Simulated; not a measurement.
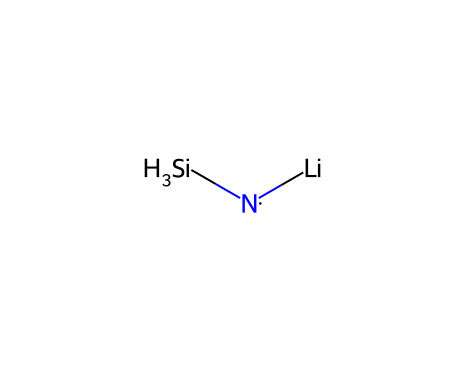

The picture comes from a calculation with the program.

2D structure. Charge 0, doublet.

> Write the SMILES.

[Li][N][SiH3]

> Give the formula, hydrogens included.

H3LiNSi.

The PBE0-D4/def2-TZVP relaxation behind this (6 atoms in its input) took 81 s (wall time) on 2 threads of Arm Neoverse V1. The host was shared, and the program was a development build.
